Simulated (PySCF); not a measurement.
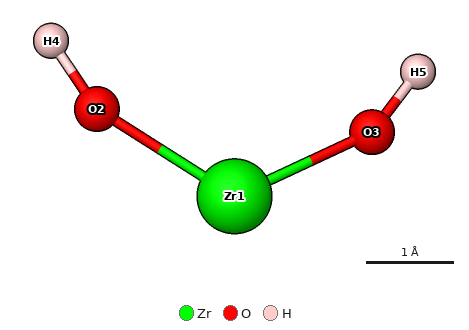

**Figure 1.** The structure (ball-and-stick view, seen at a tilt; atoms are numbered from 1 in the order of the input). Sticks mark near contacts. Bond lengths as drawn: H–O 0.95 Å and O–Zr 1.89 Å.

## Frequency calculation of ZrH2O2

The run: frequency calculation of ZrH2O2. Method and program: RKS-based PBE0, Zr def2-TZVP with ECP28, O def2-TZVP, H def2-TZVP; non-relativistic Hamiltonian with a scalar-relativistic core potential; density fitting (PySCF 2.14.0).

## Input
```python
from pyscf import gto, scf, dft
mol = gto.M(atom='''
Zr    -0.000000    -0.000000    -0.256852
O      1.614566    -0.332668     0.659871
O     -1.614566     0.332668     0.659871
H      2.153709    -0.443754     1.439823
H     -2.153709     0.443754     1.439823''',
    basis={'Zr': 'def2-TZVP', 'O': 'def2-TZVP', 'H': 'def2-TZVP'},
    ecp={'Zr': 'def2-TZVP'},
    charge=0, spin=0)
mf = dft.RKS(mol, xc='PBE0')
mf.grids.atom_grid = (75, 302)
aux = {'Zr': 'def2-universal-JKFIT', 'O': 'def2-universal-JKFIT', 'H': 'def2-universal-JKFIT'}
mf = mf.density_fit(auxbasis=aux)
mf.conv_tol = 1e-09
mf.diis_space = 10
mf.max_cycle = 60
mf.verbose = 4
mf.kernel()
```

The script is an equivalent of the set-up of the self-consistent field. The run itself was carried out by a driver, which started from the orbitals of the step before it where there was one and computed the further properties.

Machine: 4 threads of Arm Neoverse V1, 112 GiB of memory available, shared host.

Command:
```bash
OMP_NUM_THREADS=4 python axn.py task.json out
```

## Output
```
init E= -198.640304865857
  HOMO = -0.160561922083559  LUMO = -0.0699572968455578  gap/eV = 2.46548
cycle= 1 E= -198.640304865858  delta_E= -6.82e-13  |g|= 5.34e-06  |ddm|= 1.6e-05
  HOMO = -0.160560731536592  LUMO = -0.0699556436319786  gap/eV = 2.46549
Extra cycle  E= -198.64030486584  delta_E= 1.76e-11  |g|= 1.08e-05  |ddm|= 1.67e-05
converged SCF energy = -198.64030486584
```

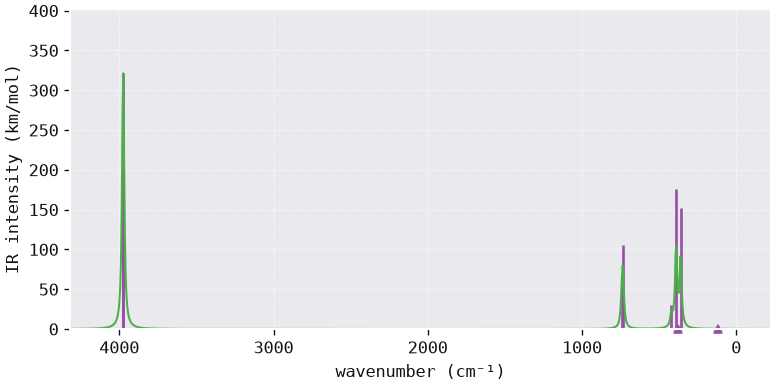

**Figure 2.** Harmonic infrared spectrum, unscaled: sticks (degenerate modes added up, dark ones marked on the axis) with a Lorentzian envelope of 16 cm⁻¹ full width, scaled to the tallest stick. 9 modes from 117 to 3977 cm⁻¹, none imaginary. The strongest line is at 3977 cm⁻¹ (321 km/mol). All modes, in cm⁻¹ (km/mol): 117 (0.2), 360 (152), 379 (0.0), 390 (176), 420 (30), 734 (106), 741 (52), 3973 (269), 3977 (321).

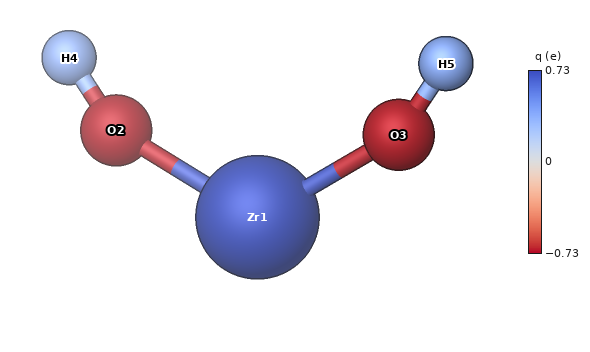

**Figure 3.** Mulliken charges, as the colour of each atom (ball-and-stick view, seen at a tilt; atoms are numbered from 1 in the order of the input). By element: Zr +0.69, O −0.69 and H +0.34 e.

## Key numbers

| quantity | value |
| --- | --- |
| outcome | converged |
| total energy | −198.640305 hartree |
| HOMO | −4.37 eV |
| LUMO | −1.90 eV |
| zero-point energy | 0.025267 hartree |
| dipole moment | 2.38 D |
| wavenumbers, lowest and highest | 117 and 3977 cm⁻¹ |
| wall time | 40 s (CPU time 2.1 min) |
| peak memory | 1.6 GiB |
